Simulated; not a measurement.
Run report: CH₅AlClNS, geometry relaxation (part 1 of 2)

System: CH₅AlClNS.
Method: UKS PBE-D4/STO-3G.

It belongs to a series of runs on one base structure; here: end point A relaxed. Figures and captions count atoms from 1; the log counts them from 0 in places.

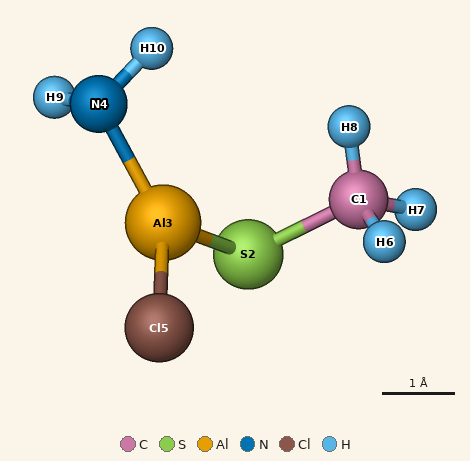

The starting structure (ball-and-stick view, seen at a tilt; atoms are numbered from 1 in the order of the input). Sticks mark near contacts. Bond lengths as drawn: Al–Cl 2.23 Å, Al–N 1.91 Å, Al–S 2.25 Å, C–H 1.04 to 1.14 Å, C–S 1.85 Å and H–N 1.07 to 1.09 Å.

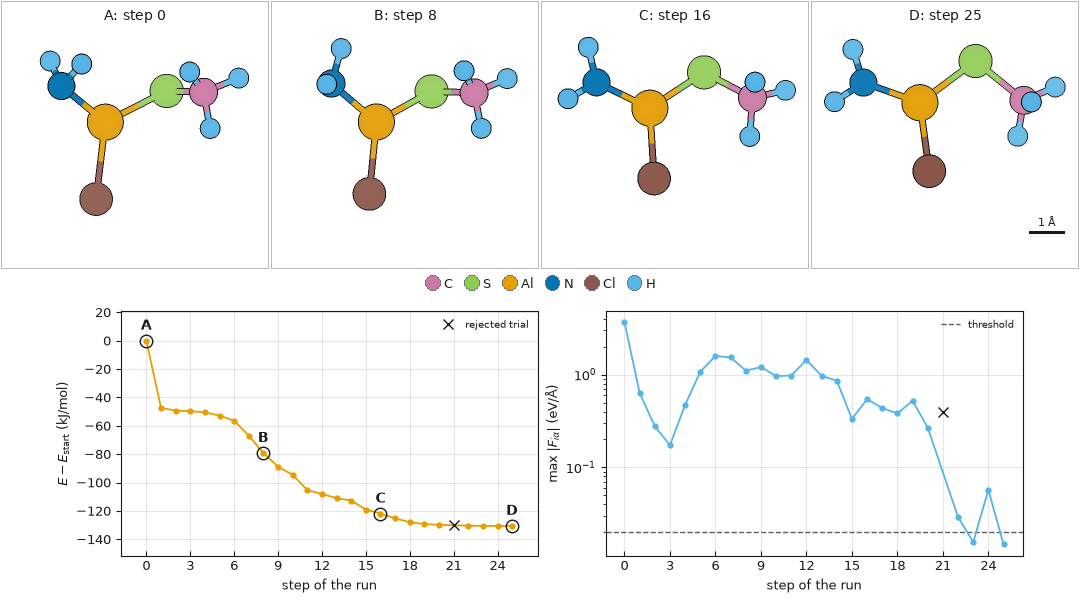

Frames of the relaxation (ball-and-stick view, seen at a tilt) above the curves, on which the letters mark them (the first geometry is step 0 here and step 1 in the log).

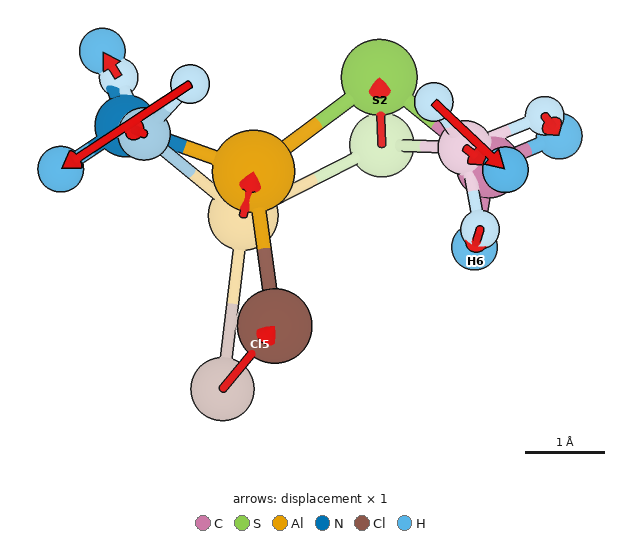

Start (faint) and end (solid) with the displacements as red arrows, at true length (ball-and-stick view, seen at a tilt). The two geometries are laid on each other by the best rigid fit. The largest move after the best rigid fit is that of H10, 2.14 Å. Largest moves by element: H 2.14 Å, Cl 1.52 Å, S 1.27 Å, Al 0.78 Å, N 0.52 Å, C 0.42 Å. Among the contacts that change: Al3–N4 1.905 → 1.730 Å, S2–Al3 2.253 → 2.111 Å, Al3–Cl5 2.235 → 2.098 Å, C1–H8 1.045 → 1.109 Å. Among the angles that change: Al3–N4–H9 103.0° → 125.6°, Al3–N4–H10 105.7° → 125.0°, H9–N4–H10 100.4° → 109.5°. After 25 geometry steps the energy has fallen by 130.6 kJ/mol. The largest force component goes from 3.7 to 0.015 eV/Å. The line search rejected the trial step at point 21 (counted from 0) and went back. (Atoms are counted from 1 in the order of the input.)

The input that produced these results follows, with the program's output.

### Input file
```yaml
crystal:
  periodic: [false, false, false]
  atoms:
    - { symbol: C, position_ang: [-0.7181, 1.0282, 1.3295] }
    - { symbol: S, position_ang: [-1.2532, 1.0468, -0.4364] }
    - { symbol: Al, position_ang: [0.5865, -0.0438, -1.1439] }
    - { symbol: "N", position_ang: [0.7231, -1.9442, -1.16] }
    - { symbol: Cl, position_ang: [2.4197, 1.091, -1.7321] }
    - { symbol: H, position_ang: [0.1854, 1.6453, 1.4445] }
    - { symbol: H, position_ang: [-1.5321, 1.5851, 1.9069] }
    - { symbol: H, position_ang: [-0.6147, 0.0533, 1.6913] }
    - { symbol: H, position_ang: [-0.1323, -2.2426, -1.7316] }
    - { symbol: H, position_ang: [0.419, -2.2704, -0.1652] }
magnetization:
  spin_polarized: true
basis:
  gaussian: { orbitals: STO-3G }
hamiltonian:
  xc: pbe
  dispersion: d4
relax:
  f_tol: 0.02
  max_steps: 50
```

Launched with:
```bash
dft run input.yaml --threads 1 --pin off --max-ram 2048MiB --backend cpu --events-out ev --progress --plain --runs-dir out
```

### Log
```
The last accepted step is kept in [file] (removed where the run ends without a failure and the disk answers)
Engine: dft, aarch64-unknown-linux-gnu
Functional definition: PBE
  parameter kappa = 0.804
  parameter beta = 0.06672455060314922
  exchange = pbe_x(kappa = kappa, mu = beta*pi^2/3)
  correlation = pbe_c(beta = beta)
549 factors; integrals over basis functions are off by at most 1.8e-5 eV
mean field evaluation 1: about -32175.3160 eV, gradient 2.5e1 eV
mean field evaluation 2: about -32120.7194 eV, gradient 7.3e1 eV
mean field evaluation 4: about -32179.8607 eV, gradient 4.9e0 eV
mean field evaluation 8: about -32180.0064 eV, gradient 1.3e-1 eV
mean field evaluation 16: about -32180.0066 eV, gradient 3.5e-6 eV
mean field -32180.00657054 eV, -1182.5934290755 hartree, gradient 3.5e-6 eV, S^2 0.000000; 0 other end points of the search recorded, 0 dependent functions left out
the calculation of the forces begins
reference -32180.00659511 eV, -1182.5934299783 hartree; 32, 32 occupied and 10, 10 virtual orbitals, 549 factors
relax step   1: F+E_penalty+E_count = -32180.24525119 eV  Δ(F+E_penalty+E_count) = +0.000e0 eV  max|allowed force component| = 3.660e0 eV/Å  Δτ_max = 0.0000 Å  (26 SCF iters, accepted)
these checks for a lower state are left out or cut short: starts, cluster_reference, orbital_swaps, neighbouring_geometries, increment
549 factors; integrals over basis functions are off by at most 1.9e-5 eV
mean field -32180.48933490 eV, -1182.6111703384 hartree, gradient 1.1e-5 eV, S^2 0.000000; 0 other end points of the search recorded, 0 dependent functions left out
[... from here on the field's lines of each further geometry are left out, up to the last ...]
relax step   2: F+E_penalty+E_count = -32180.73672806 eV  Δ(F+E_penalty+E_count) = -4.915e-1 eV  max|allowed force component| = 6.338e-1 eV/Å  Δτ_max = 0.1935 Å  (26 SCF iters, accepted)
relax step   3: F+E_penalty+E_count = -32180.75564429 eV  Δ(F+E_penalty+E_count) = -1.892e-2 eV  max|allowed force component| = 2.773e-1 eV/Å  Δτ_max = 0.0368 Å  (27 SCF iters, accepted)
relax step   4: F+E_penalty+E_count = -32180.75994273 eV  Δ(F+E_penalty+E_count) = -4.298e-3 eV  max|allowed force component| = 1.734e-1 eV/Å  Δτ_max = 0.0371 Å  (26 SCF iters, accepted)
relax step   5: F+E_penalty+E_count = -32180.76858167 eV  Δ(F+E_penalty+E_count) = -8.639e-3 eV  max|allowed force component| = 4.722e-1 eV/Å  Δτ_max = 0.1320 Å  (25 SCF iters, accepted)
relax step   6: F+E_penalty+E_count = -32180.79258140 eV  Δ(F+E_penalty+E_count) = -2.400e-2 eV  max|allowed force component| = 1.072e0 eV/Å  Δτ_max = 0.1953 Å  (26 SCF iters, accepted)
relax step   7: F+E_penalty+E_count = -32180.83035721 eV  Δ(F+E_penalty+E_count) = -3.778e-2 eV  max|allowed force component| = 1.582e0 eV/Å  Δτ_max = 0.1950 Å  (26 SCF iters, accepted)
relax step   8: F+E_penalty+E_count = -32180.93876119 eV  Δ(F+E_penalty+E_count) = -1.084e-1 eV  max|allowed force component| = 1.533e0 eV/Å  Δτ_max = 0.1947 Å  (25 SCF iters, accepted)
relax step   9: F+E_penalty+E_count = -32181.06623356 eV  Δ(F+E_penalty+E_count) = -1.275e-1 eV  max|allowed force component| = 1.102e0 eV/Å  Δτ_max = 0.2000 Å  (30 SCF iters, accepted)
relax step  10: F+E_penalty+E_count = -32181.16624538 eV  Δ(F+E_penalty+E_count) = -1.000e-1 eV  max|allowed force component| = 1.202e0 eV/Å  Δτ_max = 0.1973 Å  (26 SCF iters, accepted)
relax step  11: F+E_penalty+E_count = -32181.22448617 eV  Δ(F+E_penalty+E_count) = -5.824e-2 eV  max|allowed force component| = 9.623e-1 eV/Å  Δτ_max = 0.1248 Å  (25 SCF iters, accepted)
relax step  12: F+E_penalty+E_count = -32181.33649216 eV  Δ(F+E_penalty+E_count) = -1.120e-1 eV  max|allowed force component| = 9.746e-1 eV/Å  Δτ_max = 0.2000 Å  (26 SCF iters, accepted)
relax step  13: F+E_penalty+E_count = -32181.36544275 eV  Δ(F+E_penalty+E_count) = -2.895e-2 eV  max|allowed force component| = 1.433e0 eV/Å  Δτ_max = 0.1949 Å  (25 SCF iters, accepted)
relax step  14: F+E_penalty+E_count = -32181.39534006 eV  Δ(F+E_penalty+E_count) = -2.990e-2 eV  max|allowed force component| = 9.704e-1 eV/Å  Δτ_max = 0.2000 Å  (30 SCF iters, accepted)
relax step  15: F+E_penalty+E_count = -32181.41307793 eV  Δ(F+E_penalty+E_count) = -1.774e-2 eV  max|allowed force component| = 8.590e-1 eV/Å  Δτ_max = 0.0327 Å  (26 SCF iters, accepted)
relax step  16: F+E_penalty+E_count = -32181.47864507 eV  Δ(F+E_penalty+E_count) = -6.557e-2 eV  max|allowed force component| = 3.341e-1 eV/Å  Δτ_max = 0.1920 Å  (31 SCF iters, accepted)
relax step  17: F+E_penalty+E_count = -32181.50888200 eV  Δ(F+E_penalty+E_count) = -3.024e-2 eV  max|allowed force component| = 5.419e-1 eV/Å  Δτ_max = 0.1960 Å  (31 SCF iters, accepted)
relax step  18: F+E_penalty+E_count = -32181.54360644 eV  Δ(F+E_penalty+E_count) = -3.472e-2 eV  max|allowed force component| = 4.361e-1 eV/Å  Δτ_max = 0.1950 Å  (26 SCF iters, accepted)
relax step  19: F+E_penalty+E_count = -32181.57104108 eV  Δ(F+E_penalty+E_count) = -2.743e-2 eV  max|allowed force component| = 3.809e-1 eV/Å  Δτ_max = 0.1937 Å  (24 SCF iters, accepted)
relax step  20: F+E_penalty+E_count = -32181.58587029 eV  Δ(F+E_penalty+E_count) = -1.483e-2 eV  max|allowed force component| = 5.227e-1 eV/Å  Δτ_max = 0.2000 Å  (25 SCF iters, accepted)
relax step  21: F+E_penalty+E_count = -32181.58971144 eV  Δ(F+E_penalty+E_count) = -3.841e-3 eV  max|allowed force component| = 2.689e-1 eV/Å  Δτ_max = 0.0850 Å  (25 SCF iters, accepted)
relax step  22: F+E_penalty+E_count = -32181.58958090 eV  Δ(F+E_penalty+E_count) = +1.305e-4 eV  max|allowed force component| = 3.916e-1 eV/Å  Δτ_max = 0.0739 Å  (25 SCF iters, rejected (line search))
relax step  23: F+E_penalty+E_count = -32181.59679961 eV  Δ(F+E_penalty+E_count) = -7.088e-3 eV  max|allowed force component| = 2.915e-2 eV/Å  Δτ_max = 0.0357 Å  (27 SCF iters, accepted)
relax step  24: F+E_penalty+E_count = -32181.59824355 eV  Δ(F+E_penalty+E_count) = -1.444e-3 eV  max|allowed force component| = 1.572e-2 eV/Å  Δτ_max = 0.0394 Å  (25 SCF iters, accepted)
relax step  25: F+E_penalty+E_count = -32181.59841625 eV  Δ(F+E_penalty+E_count) = -1.727e-4 eV  max|allowed force component| = 5.749e-2 eV/Å  Δτ_max = 0.0264 Å  (25 SCF iters, accepted)
the calculation of the forces begins
reference -32181.34165600 eV, -1182.6424925610 hartree; 32, 32 occupied and 10, 10 virtual orbitals, 550 factors
relax step  26: F+E_penalty+E_count = -32181.59855437 eV  Δ(F+E_penalty+E_count) = -1.381e-4 eV  max|allowed force component| = 1.484e-2 eV/Å  Δτ_max = 0.0056 Å  (21 SCF iters, accepted)
550 factors; integrals over basis functions are off by at most 2.7e-5 eV
mean field -32181.34162989 eV, -1182.6424916015 hartree, gradient 9.8e-6 eV, S^2 0.000000; 1 other end points of the search recorded, 0 dependent functions left out
the calculation of the forces begins
reference -32181.34165600 eV, -1182.6424925610 hartree; 32, 32 occupied and 10, 10 virtual orbitals, 550 factors
Total energy: -32181.59858047 eV, -1182.6519343614 hartree
Atom 0 at    -0.785301     1.472173     1.308630 Å, force     0.012965    -0.005478     0.007003 eV/Å
Atom 1 at    -1.409311     0.131669     0.219707 Å, force     0.002670     0.002682     0.001546 eV/Å
Atom 2 at     0.429809    -0.565728    -0.545951 Å, force    -0.001873     0.002649     0.001007 eV/Å
Atom 3 at     0.512004    -1.939370    -1.594295 Å, force    -0.000906     0.001981     0.001647 eV/Å
Atom 4 at     2.252207     0.385992    -0.129761 Å, force     0.000357    -0.001372     0.001257 eV/Å
Atom 5 at    -0.042376     2.124459     0.808710 Å, force    -0.008088    -0.004298     0.003200 eV/Å
Atom 6 at    -1.643930     2.101707     1.607993 Å, force     0.000620    -0.002670    -0.000980 eV/Å
Atom 7 at    -0.319009     1.079593     2.234856 Å, force    -0.006023     0.006337    -0.014844 eV/Å
Atom 8 at    -0.297553    -2.525018    -1.890658 Å, force     0.002748     0.002123     0.001259 eV/Å
Atom 9 at     1.386760    -2.316777    -2.016231 Å, force    -0.002469    -0.001954    -0.001095 eV/Å
Dipole moment:    -0.365699    -0.345937    -0.172832 e Å
```

### Trajectory as extended XYZ (Å, eV, eV/Å), 26 frames, from step=1 to step=26
```
10
Properties=species:S:1:pos:R:3:forces:R:3 step=1 energy=-32180.24525
C    -0.7181    1.0282    1.3295   -1.7374   3.6601  -1.1294
S    -1.2532    1.0468   -0.4364    1.3360  -0.7259  -0.6397
Al    0.5865   -0.0438   -1.1439    0.2998   0.2544   0.2093
N     0.7231   -1.9442   -1.1600    0.3752   1.2067   0.3135
Cl    2.4197    1.0910   -1.7321   -1.8116  -1.1081   0.5468
H     0.1854    1.6453    1.4445    0.4472  -0.2273   0.3741
H    -1.5321    1.5851    1.9069    0.8845  -0.9155  -0.4655
H    -0.6147    0.0533    1.6913    0.4664  -2.4299   1.3232
H    -0.1323   -2.2426   -1.7316   -0.2261  -0.0801   0.0838
H     0.4190   -2.2704   -0.1652   -0.0339   0.3656  -0.6161
10
Properties=species:S:1:pos:R:3:forces:R:3 step=2 energy=-32180.73673
C    -0.7140    1.0665    1.3070   -0.2642   0.5678  -0.3511
S    -1.1817    1.0476   -0.4816    0.1699  -0.0711   0.1580
Al    0.5424   -0.0765   -1.1107    0.2038  -0.2294  -0.0147
N     0.7708   -1.9213   -1.1908   -0.1229   0.6338   0.1195
Cl    2.2601    0.9955   -1.6789   -0.1649  -0.0649   0.0366
H     0.2150    1.6406    1.5081    0.0209  -0.1357  -0.0125
H    -1.5249    1.5808    1.8647    0.0745  -0.1070  -0.1170
H    -0.6193    0.0584    1.7310    0.1265  -0.3665   0.2405
H    -0.0998   -2.2346   -1.7383   -0.0708  -0.0961  -0.0833
H     0.4347   -2.2082   -0.2076    0.0274  -0.1309   0.0239
10
Properties=species:S:1:pos:R:3:forces:R:3 step=3 energy=-32180.75564
C    -0.7140    1.0619    1.2956   -0.0037   0.0301  -0.1213
S    -1.1753    1.0380   -0.4878   -0.0342   0.0123   0.1020
Al    0.5517   -0.0687   -1.0950    0.0283  -0.2773  -0.0218
N     0.7578   -1.8998   -1.1819   -0.1998   0.1896   0.1215
Cl    2.2433    1.0130   -1.6720    0.0729   0.0364  -0.0254
H     0.2303    1.6114    1.4918   -0.0304  -0.0094   0.0199
H    -1.5190    1.5887    1.8407    0.0098   0.0089   0.0248
H    -0.6237    0.0516    1.7456   -0.0035  -0.0065  -0.0016
H    -0.1100   -2.2246   -1.7326    0.0800   0.0186   0.0140
H     0.4423   -2.2228   -0.2015    0.0806  -0.0027  -0.1121
10
Properties=species:S:1:pos:R:3:forces:R:3 step=4 energy=-32180.75994
C    -0.7192    1.0669    1.2961    0.0223  -0.0685  -0.0166
S    -1.1775    1.0323   -0.4843   -0.0106   0.0115   0.0174
Al    0.5536   -0.0740   -1.0913    0.0226  -0.0050  -0.0005
N     0.7520   -1.8921   -1.1927   -0.1734  -0.0509   0.0979
Cl    2.2490    1.0069   -1.6725    0.0058   0.0031   0.0071
H     0.2284    1.6086    1.4941   -0.0030   0.0151   0.0034
H    -1.5192    1.6016    1.8404   -0.0104   0.0137   0.0123
H    -0.6357    0.0571    1.7527   -0.0136   0.0464  -0.0199
H    -0.1224   -2.2193   -1.7292    0.0822   0.0098   0.0456
H     0.4743   -2.2393   -0.2103    0.0782   0.0249  -0.1467
10
Properties=species:S:1:pos:R:3:forces:R:3 step=5 energy=-32180.76858
C    -0.7310    1.0773    1.2968    0.0339  -0.1344   0.1293
S    -1.1756    1.0286   -0.4819    0.0012  -0.0026  -0.1096
Al    0.5602   -0.0810   -1.0794   -0.0193   0.1964   0.0099
N     0.7343   -1.8851   -1.2418   -0.2341  -0.3734   0.2707
Cl    2.2610    0.9987   -1.6564   -0.0203  -0.0209   0.0594
H     0.2249    1.6011    1.5014    0.0132   0.0254  -0.0152
H    -1.5236    1.6338    1.8305   -0.0136   0.0119  -0.0028
H    -0.6723    0.0705    1.7679   -0.0124   0.0968  -0.0478
H    -0.1893   -2.2125   -1.6911    0.1445   0.0478   0.1782
H     0.5946   -2.2827   -0.2430    0.1070   0.1531  -0.4722
10
Properties=species:S:1:pos:R:3:forces:R:3 step=6 energy=-32180.79258
C    -0.7462    1.0873    1.2948    0.0418  -0.1886   0.2877
S    -1.1700    1.0257   -0.4842   -0.0040  -0.0353  -0.2263
Al    0.5711   -0.0876   -1.0617   -0.0719   0.2318  -0.0172
N     0.7026   -1.8809   -1.3101   -0.4780  -0.6651   0.6264
Cl    2.2787    0.9899   -1.6226    0.0162  -0.0355   0.1067
H     0.2213    1.5876    1.5069   -0.0067   0.0274  -0.0215
H    -1.5312    1.6721    1.8108    0.0177  -0.0023  -0.0107
H    -0.7199    0.0846    1.7841   -0.0148   0.1793  -0.1047
H    -0.2951   -2.2005   -1.6051    0.5535   0.1276   0.4311
H     0.7721   -2.3295   -0.3098   -0.0538   0.3607  -1.0716
```

The PBE-D4/STO-3G relaxation behind this (10 atoms in its input) took 1.9 min of wall time on one thread of Arm Neoverse V1, with a peak memory of 0.2 GiB. The host was shared, so the time is rough. The program was a development build.
